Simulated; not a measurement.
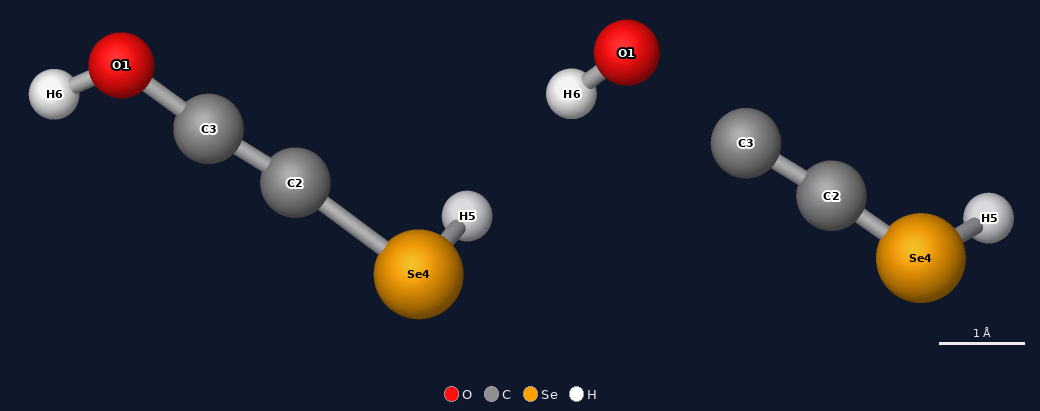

Two geometries of C$_{2}$H$_{2}$OSe, drawn at one scale. One is the start of a relaxation, the other its converged end. Style: ball-and-stick. Shown from a free direction.

Theory: RKS PBE-D4/def2-SVP. Set-up: force threshold 0.03 eV/Å; at most 250 steps.

> Which of the two is the end point?

The left one is the relaxed one. After 10 accepted moves (11 points after the start) the energy has fallen by 1121.6 kJ/mol. Largest force component: 52 eV/Å at the start, 0.017 eV/Å at the end. The line search rejected the trial step at point 9 of the run, counted from 0. The largest move after the best rigid fit is that of Se4, 0.28 Å. By element the largest moves are Se 0.28 Å, C 0.27 Å, O 0.24 Å, H 0.03 Å. Some distances before and after: C3–Se4 2.502 → 3.052 Å, C2–Se4 1.299 → 1.828 Å, O1–C3 1.818 → 1.309 Å, C2–C3 1.204 → 1.230 Å. New bonds form, among them: O1–C3 (1.82 → 1.31 Å). Among the angles between lasting bonds that change: C2–Se4–H5 110.4° → 96.6°, C3–C2–Se4 175.6° → 173.2°. The run took 6 s on 2 threads of AMD EPYC 9R45 96-Core, on a shared host.
